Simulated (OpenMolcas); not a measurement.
**[NO2]− (nitrite): a chain of runs**

Aim: the energy (UHF/STO-3G), then the energy (CASSCF(4,4)/STO-3G), then a single-point energy (CASPT2(4,4)/STO-3G), then the energy (SC-NEVPT2(4,4)/STO-3G), then a single-point energy (MRCI(4,4)/STO-3G) of [NO2]− (nitrite). 

Program for the calculation: OpenMolcas 26.06.

3 further runs of the same task are left out: 1 for a known fault of the program, 1 that didn't finish, 1 set aside as unsound or not needed.

### Step 1. The structure to begin with

The species is [NO2]− (3 atoms), meant as a singlet with charge -1. As SMILES, `O=N[O-]`. The N2–O3 distance was set to 1.868 Å, away from the relaxed value.

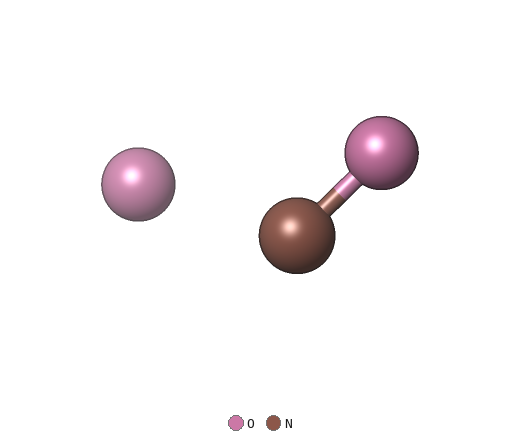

Viewed from a chosen angle; oxygen pink, nitrogen brown.

### Step 2. The energy at UHF/STO-3G (run 1)

File step1.input:

```
&GATEWAY
BasLib=$CurrDir
Coord
3
angstrom
O        0.810008       1.243579       0.583419
N        0.812918       0.005529       0.447789
O       -0.648590      -0.747260      -0.439610
Basis=STO-3G
Group=NoSym
&SEWARD
&SCF
UHF
Charge=-1
Scramble=0.25
PrOrbitals=1 1
```

The basis set STO-3G is read from a file made from the Basis Set Exchange's data (not shown).

The run is started by

```console
export MOLCAS_MEM=1860
pymolcas step1.input > step1.log
```

Standard output:

```text
--- Start Module: gateway ---
[...]
--- Stop Module: gateway /rc=_RC_ALL_IS_WELL_ ---
--- Start Module: seward ---
[...]
      Basis functions           15
--- Stop Module: seward /rc=_RC_ALL_IS_WELL_ ---
--- Start Module: scf ---
[...]
       Convergence after 109 Iterations
[...]
::    Total SCF energy                               -201.1086473991
[...]
      Total spin, S                                     0.7704765674
[...]
      Total electronic charge=   24.000000
      Total            charge=   -1.000000
[...]
      Dipole Moment (debye):
      Origin of the operator (angstrom)=    0.3036    0.1743    0.1863
                   X= -3.6709E-01               Y=  1.2753E-01               Z= -1.8768E-01           Total=  4.3156E-01
      Center of Charge (angstrom)
[...]
--- Stop Module: scf /rc=_RC_ALL_IS_WELL_ ---
[...]
```

Wall time 3.3 s (1 thread of Arm Neoverse V2, shared host); peak memory 0.37 GiB.

### Step 3. The energy at CASSCF(4,4)/STO-3G (run 2)

File step2.inp:

```
>>> EXPORT MOLCAS_PRINT=2

&GATEWAY
  BASLIB = $CurrDir
  COORD
  3
  angstrom
  O        0.810008       1.243579       0.583419
  N        0.812918       0.005529       0.447789
  O       -0.648590      -0.747260      -0.439610
  BASIS = STO-3G
  GROUP = NoSym

&SEWARD

&RASSCF
  FILEORB = $CurrDir/step1.UnaOrb
  SPIN = 1
  NACTEL = 4 0 0
  INACTIVE = 10
  RAS2 = 4
  ORBLISTING = Nothing
```

The basis set STO-3G is read from a file made from the Basis Set Exchange's data (not shown).

The run is started by

```console
export MOLCAS_MEM=1860
pymolcas step2.inp > step2.log
```

Standard output:

```text
--- Start Module: gateway ---
[...]
--- Stop Module: gateway /rc=_RC_ALL_IS_WELL_ ---
--- Start Module: seward ---
[...]
      Basis functions           15
--- Stop Module: seward /rc=_RC_ALL_IS_WELL_ ---
--- Start Module: rasscf ---
[...]
      Number of active orbitals                  4
[...]
      Spin quantum number                      0.0
[...]
      Active orbitals                            4
[...]
      Number of CSFs                            20
[...]
      Number of root(s) required                 1
[...]
      Convergence after 14 iterations
[...]
      printout of CI-coefficients larger than  0.05 for root  1
      energy=    -201.189301
      conf/sym  1111     Coeff  Weight
             1  2200  -0.78693 0.61926
             6  2020   0.48218 0.23250
            10  udud   0.24334 0.05921
            14  0202   0.22272 0.04961
            16  u02d   0.05074 0.00257
            20  0022  -0.18435 0.03398
      Natural orbitals and occupation numbers for root  1
      sym 1:   1.768601   1.400648   0.599374   0.231377
      ************************************************************************************************************************
      *                                                    Final results                                                     *
[...]
::    RASSCF root number  1 Total energy:   -201.18930091
[...]
      Total electronic charge=   24.000000
      Total            charge=   -1.000000
[...]
      Dipole Moment (debye):
      Origin of the operator (angstrom)=    0.3036    0.1743    0.1863
                   X= -9.0186E-01               Y= -4.3269E-01               Z= -5.4408E-01           Total=  1.1387E+00
      Center of Charge (angstrom)
[...]
--- Stop Module: rasscf /rc=_RC_ALL_IS_WELL_ ---
[...]
```

Run time: 1.4 s. Hardware: 1 thread of Arm Neoverse V2, shared host; peak memory 0.37 GiB.

### Step 4. The energy at CASPT2(4,4)/STO-3G (run 3)

File step3.input:

```
>>> EXPORT MOLCAS_PRINT=2

&GATEWAY
 BASLIB=$CurrDir
 COORD
 3
 angstrom
 O        0.810008       1.243579       0.583419
 N        0.812918       0.005529       0.447789
 O       -0.648590      -0.747260      -0.439610
 BASIS=STO-3G
 GROUP=NoSym

&SEWARD

&RASSCF
 FILEORB=$CurrDir/step2.RasOrb
 SPIN=1
 NACTEL=4 0 0
 INACTIVE=10
 RAS2=4
 ORBLISTING=Nothing

&CASPT2
 IMAGINARY=0.1
 FROZEN=3
```

The basis set STO-3G is read from a file made from the Basis Set Exchange's data (not shown).

The run is started by

```console
export MOLCAS_MEM=1860
pymolcas step3.input > step3.log
```

Standard output:

```text
--- Start Module: gateway ---

                                              &GATEWAY

                       available to each process: 1.9 GB of memory, 1 thread

 Basis Set     1 Label: O.STO-3G
 Basis set is read from library:.
 basistype.tbl is not found

 Basis Set     2 Label: N.STO-3G
 Basis set is read from library:.
 basistype.tbl is not found

 Basis Set     3 Label: O.STO-3G
 Basis set is read from library:.
 basistype.tbl is not found

++    Symmetry information:
      ---------------------

                    Character Table for C1

                             E
                    a        1  x, y, xy, Rz, z, xz, Ry, yz, Rx, I
--

++    Basis set information:
      ----------------------

      Basis set label: O.STO-3G.........

      Electronic valence basis set:
      ------------------
      Associated Effective Charge   8.000000 au
      Associated Actual Charge      8.000000 au
      Nuclear Model: Point charge

      Shell  nPrim  nBasis  Cartesian Spherical Contaminant
         s       6       2        X
[... 108 lines left out ...]
      Nuclear repulsion energy =   52.33255011
[... 77 lines left out ...]
      Convergence after  4 iterations
[... 10 lines left out ...]
      printout of CI-coefficients larger than  0.05 for root  1
[... 1 line left out ...]
      conf/sym  1111     Coeff  Weight
[... 11 lines left out ...]
      *                                                    Final results                                                     *
[... 6 lines left out ...]
      RASSCF energy for state  1                   -201.18930091
[... 12 lines left out ...]
::    RASSCF root number  1 Total energy:   -201.18930091
[... 29 lines left out ...]
      Dipole Moment (debye):
[... 15 lines left out ...]
      Spin density orbitals for root   1 are written to the SPDORB.1 file
[... 52 lines left out ...]
      Imaginary shift                            0.10
[... 3 lines left out ...]
--------------------------------------------------------------------------------
 Estimated memory requirements:
  POLY3 :                   250840
  RHS:                      253264
  SIGMA :                   251792
  PRPCTL:                        0
 Available workspace:    232490254

++ CASPT2 computation for group   1

********************************************************************************
 Multi-State initialization phase begins for group   1
--------------------------------------------------------------------------------
********************************************************************************
 Compute H0 matrices for state    1
--------------------------------------------------------------------------------
--------------------------------------------------------------------------------
 H0 matrices have been computed.

********************************************************************************
  CASPT2 EQUATION SOLUTION
--------------------------------------------------------------------------------
 Invalid disk address                    -8
 I/O error in DaFile_checkarg
 Unit =                    45

--- Stop Module: caspt2 /rc=-6 ---

.########################.
.# Non-zero return code #.
.########################.

    Timing: Wall=1.19 User=0.91 System=0.27
```

Wall time 1.4 s (1 thread of Arm Neoverse V2, shared host); peak memory 0.37 GiB.

The run ended with an error.

### Step 5. The energy at SC-NEVPT2(4,4)/STO-3G (run 4)

File step4.input:

```
&GATEWAY
 BasLib
 $CurrDir
 Coord
 3
 angstrom
 O        0.810008       1.243579       0.583419
 N        0.812918       0.005529       0.447789
 O       -0.648590      -0.747260      -0.439610
 Basis
 STO-3G
 Group
 NoSym

&SEWARD

&RASSCF
 FileOrb
 $CurrDir/step2.RasOrb
 Spin
 1
 Nactel
 4 0 0
 Inactive
 10
 Ras2
 4
 OrbListing
 Nothing

&CASPT2
 SC-NEVPT2
 Frozen
 3
```

The basis set STO-3G is read from a file made from the Basis Set Exchange's data (not shown).

The run is started by

```console
export MOLCAS_MEM=1860
pymolcas step4.input > step4.log
```

Standard output:

```text
--- Start Module: gateway ---
[...]
--- Stop Module: gateway /rc=_RC_ALL_IS_WELL_ ---
[...]
      Basis functions           15
[...]
--- Start Module: rasscf ---
[...]
      Number of active orbitals                  4
[...]
      Spin quantum number                      0.0
[...]
      Active orbitals                            4
[...]
      Number of CSFs                            20
[...]
      Number of root(s) required                 1
[...]
      Convergence after  4 iterations
[...]
      printout of CI-coefficients larger than  0.05 for root  1
      energy=    -201.189301
      conf/sym  1111     Coeff  Weight
             1  2200  -0.78693 0.61926
             6  2020   0.48218 0.23250
            10  udud   0.24334 0.05921
            14  0202   0.22272 0.04961
            16  u02d   0.05074 0.00257
            20  0022  -0.18435 0.03398
      Natural orbitals and occupation numbers for root  1
      sym 1:   1.768598   1.400651   0.599371   0.231380
      ************************************************************************************************************************
      *                                                    Final results                                                     *
[...]
::    RASSCF root number  1 Total energy:   -201.18930091
[...]
      Total electronic charge=   24.000000
      Total            charge=   -1.000000
[...]
      Dipole Moment (debye):
      Origin of the operator (angstrom)=    0.3036    0.1743    0.1863
                   X= -9.0186E-01               Y= -4.3275E-01               Z= -5.4409E-01           Total=  1.1387E+00
      Center of Charge (angstrom)
[...]
--- Stop Module: rasscf /rc=_RC_ALL_IS_WELL_ ---
--- Start Module: caspt2 ---
[...]
 ###    WARNING: User changed nr of frozen orbitals.                         ###
 ###############################################################################
[...]
      E2 (Variational):          -0.0701956921
[...]
      E2 (Variational):          -0.0698966655
      Total energy:            -201.2591975805
[...]
      Reference weight:           0.97102
[...]
::    SC-NEVPT2 Root  1     Total energy:   -201.25919758
[...]
--- Stop Module: caspt2 /rc=_RC_ALL_IS_WELL_ ---
[...]
```

It took 1.4 s on 1 thread of Arm Neoverse V2, shared host; peak memory 0.37 GiB.

### Step 6. A single-point energy at MRCI(4,4)/STO-3G (run 5)

File step5.input:

```
&GATEWAY
  BASLIB=$CurrDir
  COORD
  3
  angstrom
  O        0.810008       1.243579       0.583419
  N        0.812918       0.005529       0.447789
  O       -0.648590      -0.747260      -0.439610
  BASIS=STO-3G
  GROUP=NoSym

&SEWARD

&RASSCF
  FILEORB=$CurrDir/step2.RasOrb
  SPIN=1
  NACTEL=4 0 0
  INACTIVE=10
  RAS2=4
  ORBLISTING=Nothing

&MOTRA
  LUMORB
  FROZEN=3

&GUGA
  ELECTRONS=18
  SPIN=1
  INACTIVE=7
  ACTIVE=4
  CIALL=1

&MRCI
  SDCI
```

The basis set STO-3G is read from a file made from the Basis Set Exchange's data (not shown).

The run is started by

```console
export MOLCAS_MEM=1860
pymolcas step5.input > step5.log
```

Standard output:

```text
--- Start Module: gateway ---
[...]
--- Stop Module: gateway /rc=_RC_ALL_IS_WELL_ ---
[...]
      Basis functions           15
[...]
      Number of active orbitals                  4
[...]
      Spin quantum number                      0.0
[...]
      Active orbitals                            4
[...]
      Number of CSFs                            20
[...]
      Number of root(s) required                 1
[...]
      Convergence after  4 iterations
[...]
      printout of CI-coefficients larger than  0.05 for root  1
      energy=    -201.189301
      conf/sym  1111     Coeff  Weight
             1  2200  -0.78693 0.61926
             6  2020   0.48218 0.23250
            10  udud   0.24334 0.05921
            14  0202   0.22272 0.04961
            16  u02d   0.05074 0.00257
            20  0022  -0.18435 0.03398
      Natural orbitals and occupation numbers for root  1
      sym 1:   1.768598   1.400651   0.599371   0.231380
      ************************************************************************************************************************
      *                                                    Final results                                                     *
[...]
::    RASSCF root number  1 Total energy:   -201.18930091
[...]
      Dipole Moment (debye):
      Origin of the operator (angstrom)=    0.3036    0.1743    0.1863
                   X= -9.0186E-01               Y= -4.3275E-01               Z= -5.4409E-01           Total=  1.1387E+00
      Center of Charge (angstrom)
[...]
      *** WARNING: Default frozen orbitals is overwritten by user input.
      *** Default values:   3
[...]
--- Start Module: guga ---
[...]
--- Stop Module: guga /rc=_RC_ALL_IS_WELL_ ---
--- Start Module: mrci ---
[...]
       (But an ACPF correction will be computed)
       USE THE DEFAULT ACPF G-VALUE GFAC=  0.11111111111111110
[...]
                      CI ENERGY:  -201.27905696
[...]
                ACPF CORRECTION:    -0.00507200
[...]
      Total electronic charge=   24.000000
      Total            charge=   -1.000000
[...]
     ACPF CORRECTION:     -0.00507200
[...]
  CI State   1     Total energy:   -201.27905696     QDav:     -0.00574660     QACPF:     -0.00507200
[...]
--- Stop Module: mrci /rc=_RC_ALL_IS_WELL_ ---
[...]
```

Wall time 2.6 s (1 thread of Arm Neoverse V2, shared host); peak memory 0.37 GiB.

### Step 7. Results

| quantity | value |
| --- | --- |
| run 1, UHF/STO-3G: total energy | -201.10865 Eh |
| run 1, UHF/STO-3G: HOMO energy | 3.86 eV |
| run 1, UHF/STO-3G: LUMO energy | 18.50 eV |
| run 1, UHF/STO-3G: HOMO–LUMO gap (to an unbound level, set by the basis) | 14.64 eV |
| run 1, UHF/STO-3G: ⟨S²⟩ | 1.364 |
| run 2, CASSCF(4,4)/STO-3G: total energy | -201.18930 Eh |
| run 4, SC-NEVPT2(4,4)/STO-3G: total energy | -201.25920 Eh |
| run 5, MRCI(4,4)/STO-3G: total energy | -201.27906 Eh |
| run 3, CASPT2(4,4)/STO-3G | no result (crashed) |

What this shows: ⟨S²⟩ (run 1, UHF/STO-3G) is 1.36 where a pure singlet has 0.00: the reference is spin-contaminated. Mulliken charges (run 1, UHF/STO-3G) run from -0.39 on O1 to -0.28 on N2. The HOMO (run 1, UHF/STO-3G) lies at positive energy, 3.86 eV: the electron is unbound at this level or held by a compact basis; values depend on the basis. Mulliken charges (run 4, SC-NEVPT2(4,4)/STO-3G) of the CASSCF density run from -0.44 on O1 to -0.24 on O3; they depend strongly on the basis. 1 of the 5 runs did not end normally.
